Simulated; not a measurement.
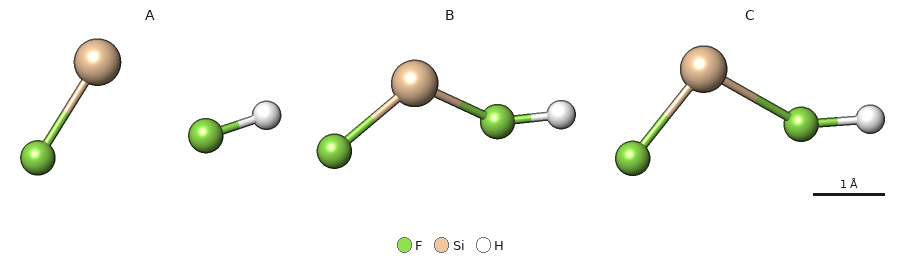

3 geometries from one relaxation of SiHF$_{2}$ (charge +1), in shuffled order. A ball-and-stick model, seen at a tilt.

The calculation used an electronic-structure code, RKS PBE-D4/def2-SVP. Settings: force threshold 0.03 eV/Å; at most 250 steps.

### Order the frames from highest to lowest energy.

B, C, A. They are steps 0, 2, 7, at +60.5 kcal/mol, +7.42 kcal/mol relative to the last. After 7 geometry steps the energy has fallen by 60.5 kcal/mol. The largest force component goes from 10 to 0.012 eV/Å. The largest move after the best rigid fit is that of the Si atom, 0.44 Å. Largest moves by element: Si 0.44 Å, F 0.24 Å, H 0.18 Å. Among the contacts that change: F–Si 1.525 → 2.084 Å, F–Si 1.525 → 1.598 Å, F–H 0.910 → 0.956 Å. Bonds break, among them: F–Si (1.53 → 2.08 Å).

Run time: the run behind this (4 atoms in its input) took 4.4 s of wall time on 2 threads of Arm Neoverse V1. The host was shared, and the program was a development build.
